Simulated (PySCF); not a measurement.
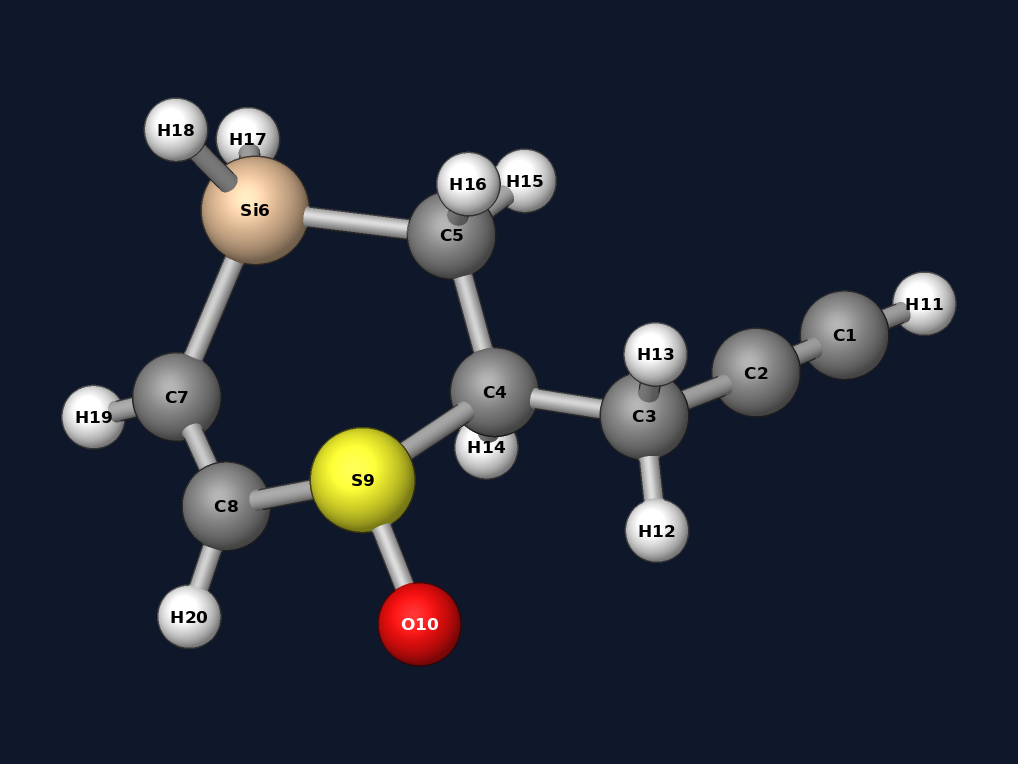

Computed geometry: GFN2-xTB optimisation. No frequency run is at hand to confirm it as a minimum. Method: GIAO PBE0/pcSseg-1 NMR shielding, non-relativistic, gas phase (PySCF 2.14.0). Principal shieldings σ11 ≤ σ22 ≤ σ33, span Ω = σ33 − σ11, skew κ = 3(σiso − σ22)/Ω.

Give the shielding tensors of the S atoms.

```json
{"atom": "S9", "σ11": "−1.5", "σ22": "63.9", "σ33": "407.6", "σiso": "156.7", "Ω": "409.2", "κ": "0.68"}
```

Shieldings and span in ppm.

The geometry is semi-empirical. Around Si such bond lengths and angles can be off by a tenth of an ångström or more and by several degrees, and values that hang on the shape move with them.

Cost: the PBE0/pcSseg-1 NMR shielding run behind this (20 atoms in its input) took 66 s of wall time on one thread of Arm Neoverse V1, with a peak memory of 1.1 GiB. The host was shared, so the time is rough.
